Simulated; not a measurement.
# F on Pt(111): change of the work function, part 2 of 6

Wanted: Δφ(θ) for F/Pt(111), starting from the fcc site.

Plane-wave DFT, PBE-D3(BJ), built-in PAW (the session's first sound run).

So far, work function, upper face (eV): step 2 (the clean slab) 5.68.

**3. Adsorbate added, k-mesh 4×4×1, coverage 0.111 ML**

System of this step: Pt36F (F/Pt(111)). The cell holds 37 atoms: 36 Pt and 1 F. Its edges and angles: a = 8.316 Å, b = 8.316 Å, c = 25.907 Å, α = 90.0°, β = 90.0°, γ = 60.0°. Vacuum lies along c.

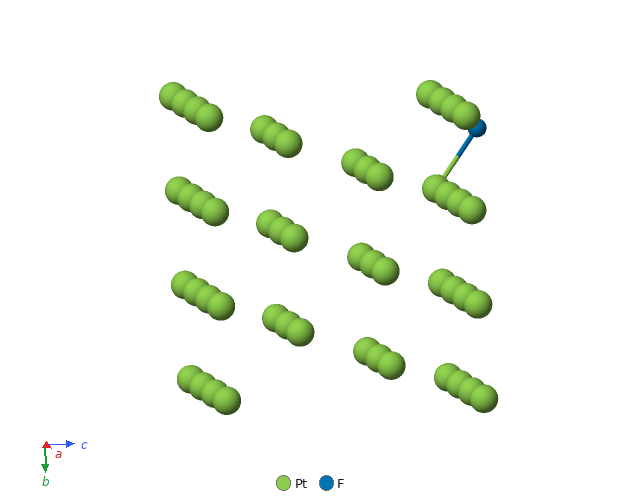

The cell of this step (platinum green, fluorine blue). Bonds to atoms that aren't drawn are left out. Some periodic images of atoms are drawn too.

The clean slab as it ended is repeated in the plane and the adsorbate is set on one face; the cell's size fixes the coverage, and the k-mesh shrinks with it to keep the sampling density about even. Adsorbate and upper layers relax, since the dipole depends on the height.

The input, input.yaml:

```yaml
crystal:
  lattice:
    - [8.3155757468, 1.0e-10, 0.0]
    - [4.1577878733, 7.2014998438, 0.0]
    - [0.0, 0.0, 25.9073964578]
  atoms:
    - { symbol: Pt, position: [0.0, 0.0, 0.3473911404] }
    - { symbol: Pt, position: [0.1111111111, 0.1111111111, 0.4347489364] }
    - { symbol: Pt, position: [0.2222222222, 0.2222222222, 0.5220503955] }
    - { symbol: Pt, position: [0.0, 0.0, 0.6109678141] }
    - { symbol: Pt, position: [0.0, 0.3333333333, 0.3473911404] }
    - { symbol: Pt, position: [0.1111111111, 0.4444444444, 0.4347489364] }
    - { symbol: Pt, position: [0.2222222222, 0.5555555556, 0.5220503955] }
    - { symbol: Pt, position: [0.0, 0.3333333333, 0.6109678141] }
    - { symbol: Pt, position: [0.0, 0.6666666667, 0.3473911404] }
    - { symbol: Pt, position: [0.1111111111, 0.7777777778, 0.4347489364] }
    - { symbol: Pt, position: [0.2222222222, 0.8888888889, 0.5220503955] }
    - { symbol: Pt, position: [0.0, 0.6666666667, 0.6109678141] }
    - { symbol: Pt, position: [0.3333333333, 0.0, 0.3473911404] }
    - { symbol: Pt, position: [0.4444444444, 0.1111111111, 0.4347489364] }
    - { symbol: Pt, position: [0.5555555556, 0.2222222222, 0.5220503955] }
    - { symbol: Pt, position: [0.3333333333, 0.0, 0.6109678141] }
    - { symbol: Pt, position: [0.3333333333, 0.3333333333, 0.3473911404] }
    - { symbol: Pt, position: [0.4444444444, 0.4444444444, 0.4347489364] }
    - { symbol: Pt, position: [0.5555555556, 0.5555555556, 0.5220503955] }
    - { symbol: Pt, position: [0.3333333333, 0.3333333333, 0.6109678141] }
    - { symbol: Pt, position: [0.3333333333, 0.6666666667, 0.3473911404] }
    - { symbol: Pt, position: [0.4444444444, 0.7777777778, 0.4347489364] }
    - { symbol: Pt, position: [0.5555555556, 0.8888888889, 0.5220503955] }
    - { symbol: Pt, position: [0.3333333333, 0.6666666667, 0.6109678141] }
    - { symbol: Pt, position: [0.6666666667, 0.0, 0.3473911404] }
    - { symbol: Pt, position: [0.7777777778, 0.1111111111, 0.4347489364] }
    - { symbol: Pt, position: [0.8888888889, 0.2222222222, 0.5220503955] }
    - { symbol: Pt, position: [0.6666666667, 0.0, 0.6109678141] }
    - { symbol: Pt, position: [0.6666666667, 0.3333333333, 0.3473911404] }
    - { symbol: Pt, position: [0.7777777778, 0.4444444444, 0.4347489364] }
    - { symbol: Pt, position: [0.8888888889, 0.5555555556, 0.5220503955] }
    - { symbol: Pt, position: [0.6666666667, 0.3333333333, 0.6109678141] }
    - { symbol: Pt, position: [0.6666666667, 0.6666666667, 0.3473911404] }
    - { symbol: Pt, position: [0.7777777778, 0.7777777778, 0.4347489364] }
    - { symbol: Pt, position: [0.8888888889, 0.8888888889, 0.5220503955] }
    - { symbol: Pt, position: [0.6666666667, 0.6666666667, 0.6109678141] }
    - { symbol: F, position: [0.1111111111, 0.1111111111, 0.6526088596] }
kpoints:
  mp_grid: { grid: [4, 4, 1] }
hamiltonian:
  xc: pbe
  dispersion: d3bj
scf:
  occupations: { method: fermi_dirac, width: 0.1 }
  convergence: { dr2_threshold: 1.0e-08 }
efield:
  axis: 3
  dipole_correction: true
  ramp_position: 0.97
  ramp_width: 0.06
relax:
  f_tol: 0.02
  max_steps: 60
  constraints:
    - { sites: [0, 1, 4, 5, 8, 9, 12, 13, 16, 17, 20, 21, 24, 25, 28, 29, 32, 33] }
output:
  bader: true
  write_potential: true
  write_density: true
  volumetric_format: npy
```

The run is started by

```console
dft run input.yaml --threads 4 --pin off --max-ram 12288MiB --backend cpu --events-out ev --progress --plain --runs-dir out
```

Numbers of over 12 decimals in the logs are rounded to 6 here.

The program printed:

```text
[...]
Crystal: 37 atoms, lattice volume = 1551.455 Å³
Basis set: ecut = 420 eV, 30279 PW (Γ), exchange–correlation on 120×120×360 points (8 copies of the dense FFT grid, shifted against one another)
Bands: 393, of which v1, the nominal top of the filled ones, is band 328 counted from 1 (327 counted from 0)
Symmetry: 6 space group operations
[...]
k-points: 4 of 16 (time reversal used)
[...]
SCF iter   1: F=—  HF=-451644.735757 eV  |F-HF|=—  |Δ(HF+E_count)|=         —  Δρ=5.72e-3  dr2=3.65e0  ethr=1.77e-3  p=0.019 e·Å  D=2.16e-3 V/Å  ΔV_dip=-0.06 eV  dr2_dipole=8.14e-1  V_vac-E_F(+/−)=5.14/5.20 eV  ⟨swp⟩=7.0  Hψ=6806  notcnv=0  defer=62
[...]
SCF iter  13: F=-451644.658539 eV  HF=-451644.658539 eV  |F-HF|=9.43e-9  |Δ(HF+E_count)|=   2.68e-8  Δρ=2.38e-7  dr2=1.84e-9  ethr=1.53e-12  p=0.077 e·Å  D=9.02e-3 V/Å  ΔV_dip=-0.23 eV  dr2_dipole=6.97e-11  V_vac-E_F(+/−)=5.42/5.66 eV  ⟨swp⟩=8.8  Hψ=9637  notcnv=0
SCF 1 converged in 13 iterations: F = -451644.658539 eV  dr2 = 1.84e-9
[...]
relax step   1: F+E_penalty+E_count = -451644.65853927 eV  Δ(F+E_penalty+E_count) = +0.000e0 eV  max|allowed force component| = 7.777e0 eV/Å  Δτ_max = 0.0000 Å  (13 SCF iters, accepted)
[...]
SCF iter  13: F=-451646.246074 eV  HF=-451646.246074 eV  |F-HF|=7.86e-9  |Δ(HF+E_count)|=   6.59e-8  Δρ=2.90e-7  dr2=3.28e-9  ethr=1.53e-12  p=0.025 e·Å  D=2.94e-3 V/Å  ΔV_dip=-0.08 eV  dr2_dipole=3.63e-11  V_vac-E_F(+/−)=5.58/5.66 eV  ⟨swp⟩=8.5  Hψ=9492  notcnv=0
SCF 2 converged in 13 iterations: F = -451646.246074 eV  dr2 = 3.28e-9
[...]
relax step   2: F+E_penalty+E_count = -451646.24607375 eV  Δ(F+E_penalty+E_count) = -1.588e0 eV  max|allowed force component| = 2.785e0 eV/Å  Δτ_max = 0.1521 Å  (13 SCF iters, accepted)
SCF iter   1: F=—  HF=-451646.894611 eV  |F-HF|=—  |Δ(HF+E_count)|=         —  Δρ=5.23e-3  dr2=1.44e0  ethr=8.81e-4  p=0.025 e·Å  D=2.94e-3 V/Å  ΔV_dip=-0.08 eV  dr2_dipole=4.28e-1  V_vac-E_F(+/−)=5.59/5.67 eV  ⟨swp⟩=4.8  Hψ=3099  notcnv=0  defer=139
[...]
SCF iter  13: F=-451646.799476 eV  HF=-451646.799476 eV  |F-HF|=9.55e-9  |Δ(HF+E_count)|=   1.05e-7  Δρ=2.57e-7  dr2=3.75e-9  ethr=1.53e-12  p=-0.038 e·Å  D=-4.44e-3 V/Å  ΔV_dip=0.11 eV  dr2_dipole=4.20e-10  V_vac-E_F(+/−)=5.78/5.66 eV  ⟨swp⟩=8.2  Hψ=9307  notcnv=0
SCF 3 converged in 13 iterations: F = -451646.799476 eV  dr2 = 3.75e-9
relax step   3: F+E_penalty+E_count = -451646.79947552 eV  Δ(F+E_penalty+E_count) = -5.534e-1 eV  max|allowed force component| = 1.171e0 eV/Å  Δτ_max = 0.1940 Å  (13 SCF iters, accepted)
[...]
relax step   4: F+E_penalty+E_count = -451646.95939346 eV  Δ(F+E_penalty+E_count) = -1.599e-1 eV  max|allowed force component| = 1.392e-1 eV/Å  Δτ_max = 0.1952 Å  (13 SCF iters, accepted)
[...]
relax step   5: F+E_penalty+E_count = -451646.96814559 eV  Δ(F+E_penalty+E_count) = -8.752e-3 eV  max|allowed force component| = 2.572e-2 eV/Å  Δτ_max = 0.0552 Å  (11 SCF iters, accepted)
SCF iter   1: F=—  HF=-451646.972044 eV  |F-HF|=—  |Δ(HF+E_count)|=         —  Δρ=1.95e-4  dr2=3.03e-3  ethr=1.90e-6  p=-0.125 e·Å  D=-1.46e-2 V/Å  ΔV_dip=0.38 eV  dr2_dipole=1.07e-3  V_vac-E_F(+/−)=6.05/5.67 eV  ⟨swp⟩=2.0  Hψ=2621  notcnv=0  defer=141
[...]
SCF iter   8: F=-451646.968454 eV  HF=-451646.968454 eV  |F-HF|=4.57e-8  |Δ(HF+E_count)|=   1.47e-7  Δρ=4.43e-7  dr2=2.85e-9  ethr=1.53e-12  p=-0.123 e·Å  D=-1.44e-2 V/Å  ΔV_dip=0.37 eV  dr2_dipole=1.91e-12  V_vac-E_F(+/−)=6.05/5.67 eV  ⟨swp⟩=8.0  Hψ=11112  notcnv=0
SCF 6 converged in 8 iterations: F = -451646.968454 eV  dr2 = 2.85e-9
relax step   6: F+E_penalty+E_count = -451646.96845361 eV  Δ(F+E_penalty+E_count) = -3.080e-4 eV  max|allowed force component| = 3.693e-3 eV/Å  Δτ_max = 0.0031 Å  (8 SCF iters, accepted)
NSCF: frozen V_eff on 4 k-points
[...]
WARN: The input density's exchange-correlation potential varies sharply where the density is thin. Do not read a vacuum level from v_tot or v_xc, or from such a field of the output density. On a cell that repeats whose density bears no net charge and no dipole along the vacuum's axis use v_es (v_loc + v_h of the components); under efield.dipole_correction with no amplitude use v_es + v_field, which holds any external [...]
SCF converged after 8 iterations
Free energy (F): -451646.968454 eV
[...]
Internal energy: -451644.979468 eV  (E = F + TS)
E sigma→0 (E₀):  -451645.973961 eV
Entropy (-TS):   -1.988985 eV (-53.756 meV/atom)
Fermi energy:    4.402327 eV
Dipole field:    D = -0.014390 V/Å  (p = -0.123375 e·Å, saw-weighted, corrected)
Work function:   Φ+ = 6.0468 eV   Φ− = 5.6740 eV
[...]
--- Forces (eV/Å), atoms counted from 1 ---
  atom   1  Pt    -0.01591126    -0.00918637    -0.28038352
  atom   2  Pt    -0.00000000     0.00000000     0.18788385
  atom   3  Pt     0.00075175     0.00043402    -0.00193802
  atom   4  Pt     0.00174008     0.00100463     0.00193264
  atom   5  Pt    -0.00000000     0.01837274    -0.28038352
  atom   6  Pt    -0.02814979     0.03075001     0.24734518
  atom   7  Pt     0.00035962    -0.00020763     0.00011262
  atom   8  Pt     0.00000000    -0.00200927     0.00193264
  atom   9  Pt    -0.00869639     0.00502086    -0.31499481
  atom  10  Pt    -0.04070518     0.00900343     0.24734518
  atom  11  Pt     0.00000000    -0.00086805    -0.00193802
  atom  12  Pt    -0.00047658     0.00027515     0.00150917
  atom  13  Pt     0.01591126    -0.00918637    -0.28038352
  atom  14  Pt     0.01255539    -0.03975344     0.24734518
  atom  15  Pt    -0.00000000     0.00041525     0.00011262
  atom  16  Pt    -0.00174008     0.00100463     0.00193264
  atom  17  Pt     0.01547338     0.00893356    -0.29523196
  atom  18  Pt    -0.00000000     0.00000000     0.21008513
  atom  19  Pt    -0.00035962    -0.00020763     0.00011262
  atom  20  Pt     0.00084291     0.00048665     0.00001539
  atom  21  Pt     0.00000000    -0.01786712    -0.29523196
  atom  22  Pt     0.04070518     0.00900343     0.24734518
  atom  23  Pt     0.00118747    -0.00068558    -0.00103573
  atom  24  Pt     0.00000000    -0.00097331     0.00001539
  atom  25  Pt     0.00000000    -0.01004173    -0.31499481
  atom  26  Pt    -0.01255539    -0.03975344     0.24734518
  atom  27  Pt    -0.00075175     0.00043402    -0.00193802
  atom  28  Pt     0.00000000    -0.00055030     0.00150917
  atom  29  Pt    -0.01547338     0.00893356    -0.29523196
  atom  30  Pt     0.02814979     0.03075001     0.24734518
  atom  31  Pt    -0.00000000     0.00137117    -0.00103573
  atom  32  Pt    -0.00084291     0.00048665     0.00001539
  atom  33  Pt     0.00869639     0.00502086    -0.31499481
  atom  34  Pt    -0.00000000    -0.00000000     0.79170885
  atom  35  Pt    -0.00118747    -0.00068558    -0.00103573
  atom  36  Pt     0.00047658     0.00027515     0.00150917
  atom  37  F      0.00000000     0.00000000    -0.00369332
  max |Σ_I F_I| component: 1.30e-5 eV/Å
--- Band table (eV) ---
  k-point 0: bands = [... 324 lower, 4.0094, 4.0094, 4.0286, 4.0566, 4.0566, 4.0882, 4.0882, 4.1125, ... 61 higher]
  k-point 1: bands = [... 324 lower, 4.2416, 4.2459, 4.2795, 4.2968, 4.3885, 4.4087, 4.4483, 4.4778, ... 61 higher]
  k-point 2: bands = [... 324 lower, 4.4036, 4.4058, 4.4172, 4.4229, 4.4719, 4.5056, 4.5472, 4.6796, ... 61 higher]
  k-point 3: bands = [... 324 lower, 4.3276, 4.4220, 4.4680, 4.4913, 4.5102, 4.5208, 4.5313, 4.5851, ... 61 higher]
--- Relaxed structure (6 steps of the walk, 6 accepted, 0 SCFs on fresh bases) ---
  F+E_penalty+E_count = -451646.96845361 eV   max|allowed force component| = 3.693e-3 eV/Å
  atoms:
    - { symbol: Pt, position: [1.1111113280699722e-11, 1.111111328069972e-11, 0.3473911404] }
    - { symbol: Pt, position: [0.111111, 0.111111, 0.4347489364] }
    - { symbol: Pt, position: [0.222189, 0.222189, 0.521527] }
    - { symbol: Pt, position: [-0.00438159, -0.00438159, 0.609751] }
    - { symbol: Pt, position: [1.1111139786024182e-11, 0.333333, 0.3473911404] }
    - { symbol: Pt, position: [0.111111, 0.444444, 0.4347489364] }
    - { symbol: Pt, position: [0.221735, 0.555799, 0.521717] }
    - { symbol: Pt, position: [-0.00438159, 0.342097, 0.609751] }
    - { symbol: Pt, position: [-2.222211303859467e-11, 0.666667, 0.3473911404] }
    - { symbol: Pt, position: [0.111111, 0.777778, 0.4347489364] }
    - { symbol: Pt, position: [0.222189, 0.888955, 0.521527] }
    - { symbol: Pt, position: [0.000581223, 0.666376, 0.611756] }
    - { symbol: Pt, position: [0.333333, 1.1111113280699717e-11, 0.3473911404] }
    - { symbol: Pt, position: [0.444444, 0.111111, 0.4347489364] }
    - { symbol: Pt, position: [0.555799, 0.221735, 0.521717] }
    - { symbol: Pt, position: [0.342097, -0.00438159, 0.609751] }
    - { symbol: Pt, position: [0.333333, 0.333333, 0.3473911404] }
    - { symbol: Pt, position: [0.444444, 0.444444, 0.4347489364] }
    - { symbol: Pt, position: [0.555799, 0.555799, 0.521717] }
    - { symbol: Pt, position: [0.334144, 0.334144, 0.610223] }
    - { symbol: Pt, position: [0.333333, 0.666667, 0.3473911404] }
    - { symbol: Pt, position: [0.444444, 0.777778, 0.4347489364] }
    - { symbol: Pt, position: [0.554696, 0.889318, 0.522827] }
    - { symbol: Pt, position: [0.334144, 0.665046, 0.610223] }
    - { symbol: Pt, position: [0.666667, -2.2222204306928902e-11, 0.3473911404] }
    - { symbol: Pt, position: [0.777778, 0.111111, 0.4347489364] }
    - { symbol: Pt, position: [0.888955, 0.222189, 0.521527] }
    - { symbol: Pt, position: [0.666376, 0.000581223, 0.611756] }
    - { symbol: Pt, position: [0.666667, 0.333333, 0.3473911404] }
    - { symbol: Pt, position: [0.777778, 0.444444, 0.4347489364] }
    - { symbol: Pt, position: [0.889318, 0.554696, 0.522827] }
    - { symbol: Pt, position: [0.665046, 0.334144, 0.610223] }
    - { symbol: Pt, position: [0.666667, 0.666667, 0.3473911404] }
    - { symbol: Pt, position: [0.777778, 0.777778, 0.4347489364] }
    - { symbol: Pt, position: [0.889318, 0.889318, 0.522827] }
    - { symbol: Pt, position: [0.666376, 0.666376, 0.611756] }
    - { symbol: F, position: [0.111111, 0.111111, 0.674426] }
--- Bader charges: 37 sites ---
  site symbol  charge [e]  shift [e]
     0     Pt     -0.0480     0.0000
     1     Pt      0.0515     0.0000
     2     Pt      0.0405     0.0000
     3     Pt      0.1067     0.0002
     4     Pt     -0.0480     0.0000
     5     Pt      0.0498     0.0000
     6     Pt      0.0462     0.0000
     7     Pt      0.1067     0.0002
     8     Pt     -0.0489     0.0000
     9     Pt      0.0498     0.0000
    10     Pt      0.0404     0.0000
    11     Pt     -0.0233     0.0000
    12     Pt     -0.0480     0.0000
    13     Pt      0.0498     0.0000
    14     Pt      0.0462     0.0000
    15     Pt      0.1067     0.0002
    16     Pt     -0.0444     0.0000
    17     Pt      0.0518     0.0000
    18     Pt      0.0462     0.0000
    19     Pt     -0.0326     0.0000
    20     Pt     -0.0444     0.0000
    21     Pt      0.0498     0.0000
    22     Pt      0.0495     0.0000
    23     Pt     -0.0326     0.0000
    24     Pt     -0.0489     0.0000
    25     Pt      0.0498     0.0000
    26     Pt      0.0405     0.0000
    27     Pt     -0.0233     0.0000
    28     Pt     -0.0444     0.0000
    29     Pt      0.0498     0.0000
    30     Pt      0.0495     0.0000
    31     Pt     -0.0326     0.0000
    32     Pt     -0.0489     0.0000
    33     Pt      0.0302     0.0000
    34     Pt      0.0495     0.0000
    35     Pt     -0.0233     0.0000
    36      F     -0.5696     0.0008
  estimated error of the sums over rays = 4.5e-4 e
```

It took 6.2 min on 4 threads of Intel Xeon 6975P-C (Granite Rapids), shared host; peak memory 10 GiB; 20 min of CPU time.

This run has no spin polarisation although its electron count is odd.

Step by step:

```csv
step,energy less that of the first step (eV),largest force component (eV/Å)
1,0.0000,7.7765
2,-1.5875,2.7846
3,-2.1409,1.1712
4,-2.3009,0.1393
5,-2.3096,0.0257
6,-2.3099,0.0037
```

Forces are held to the 6 operations that the run works with; a distortion that breaks them can't arise in this run.

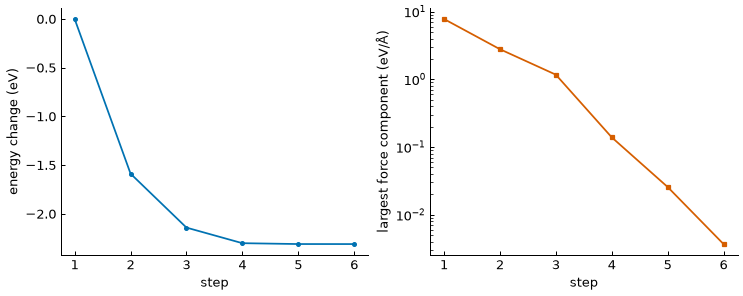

Energy and largest force along the relaxation.

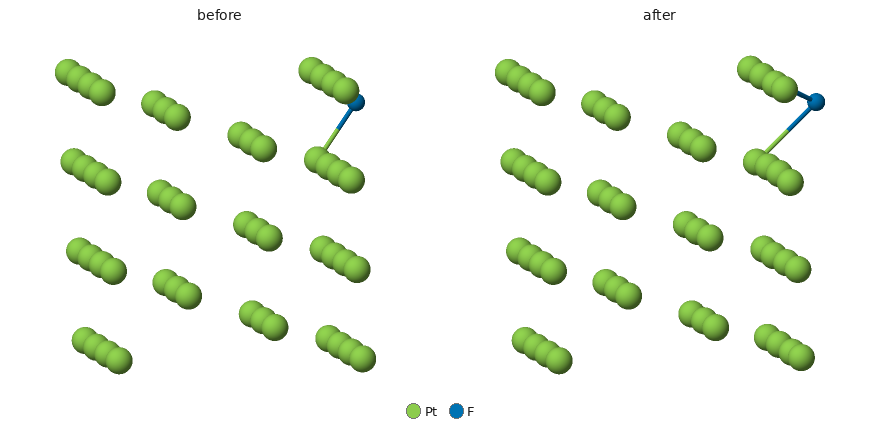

Before and after, at one scale. Bonds to atoms that aren't drawn are left out.

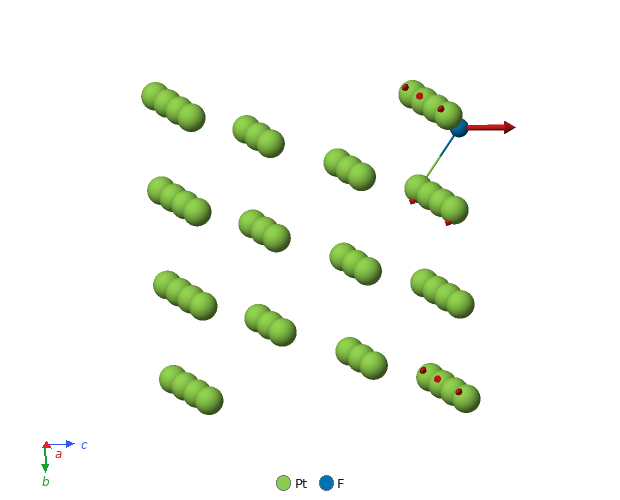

Displacements in the relaxation, exaggerated; the longest in the cell stands for 0.57 Å. Bonds to atoms that aren't drawn are left out. Some periodic images of atoms are drawn too.

The atoms that moved most (Å):

```csv
atom,dx,dy,dz,length
F37,0.000,0.000,0.565,0.565
Pt16,0.055,-0.032,-0.032,0.071
Pt4,-0.055,-0.032,-0.032,0.071
Pt8,0.000,0.063,-0.032,0.071
Pt24,0.000,-0.012,-0.019,0.023
Pt20,0.010,0.006,-0.019,0.023
Pt32,-0.010,0.006,-0.019,0.023
Pt35,0.005,0.003,0.020,0.021
```

The relaxed structure:

```xyz
37
Lattice="8.3156 0.0000 0.0000 4.1578 7.2015 0.0000 0.0000 0.0000 25.9074" Properties=species:S:1:pos:R:3
Pt    0.0000    0.0000    9.0000
Pt    1.3859    0.8002   11.2632
Pt    2.7714    1.6001   13.5114
Pt   -0.0547   -0.0316   15.7971
Pt    1.3859    2.4005    9.0000
Pt    2.7719    3.2007   11.2632
Pt    4.1547    4.0026   13.5163
Pt    1.3859    2.4636   15.7971
Pt    2.7719    4.8010    9.0000
Pt    4.1578    5.6012   11.2632
Pt    5.5437    6.4018   13.5114
Pt    2.7755    4.7989   15.8490
Pt    2.7719    0.0000    9.0000
Pt    4.1578    0.8002   11.2632
Pt    5.5437    1.5968   13.5163
Pt    2.8265   -0.0316   15.7971
Pt    4.1578    2.4005    9.0000
Pt    5.5437    3.2007   11.2632
Pt    6.9327    4.0026   13.5163
Pt    4.1679    2.4063   15.8093
Pt    5.5437    4.8010    9.0000
Pt    6.9296    5.6012   11.2632
Pt    8.3102    6.4044   13.5451
Pt    5.5437    4.7893   15.8093
Pt    5.5437    0.0000    9.0000
Pt    6.9296    0.8002   11.2632
Pt    8.3160    1.6001   13.5114
Pt    5.5437    0.0042   15.8490
Pt    6.9296    2.4005    9.0000
Pt    8.3156    3.2007   11.2632
Pt    9.7015    3.9946   13.5451
Pt    6.9195    2.4063   15.8093
Pt    8.3156    4.8010    9.0000
Pt    9.7015    5.6012   11.2632
Pt   11.0928    6.4044   13.5451
Pt    8.3120    4.7989   15.8490
F     1.3859    0.8002   17.4726
```

Numbers from this step:

```
energy at zero smearing        : -451645.9740 eV
work function, upper face      : 6.047 eV
work function, lower face      : 5.674 eV
dipole along the normal        : -0.1234 e·Å
step between the vacuum levels : 0.3728 eV
```

Running mean over 2.263 Å of the planar mean; the ramp of the sawtooth is left out. The electron's electrostatic potential energy less the Fermi level by z:

```csv
z (Å),electron's electrostatic potential energy less the Fermi level (eV)
4,5.67
5,5.67
6,5.61
7,4.59
8,-4.97
9,-11.6
10,-12.1
11,-12.2
12,-12.3
13,-12.3
14,-12.0
15,-11.7
16,-11.4
17,-2.98
18,4.88
19,5.93
20,6.04
21,6.05
22,6.05
```

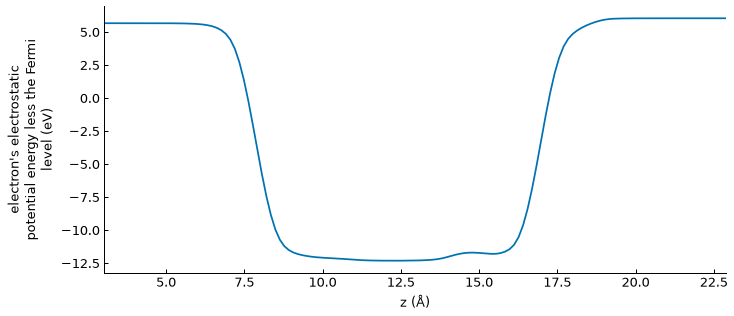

Electron's electrostatic potential energy less the Fermi level against z.

The relaxation took 6 steps and lowered the energy by 2.3 eV; the largest force on the free atoms ends at 0.0037 eV/Å.

The covered face has 6.05 eV, +0.37 eV against the clean one; the bare back face has moved by +0.01 eV, a measure of how thin the slab is.

[end of part 2 of 6]

[Logs are printed without paths, hosts, clocks, repeated set-up lines and the standing remarks that a program may print on its own settings, such as how far it seeks lower states.]

[Hosts, paths, dates, database ids (printed as entryN), source tags and the programs' standing remarks are cut or masked in the printed files.]

[Maps of the electrostatic potential energy from the program leave out the sawtooth potential of an applied field or a dipole correction, so their vacuum need not be flat; planar profiles and work functions include it.]
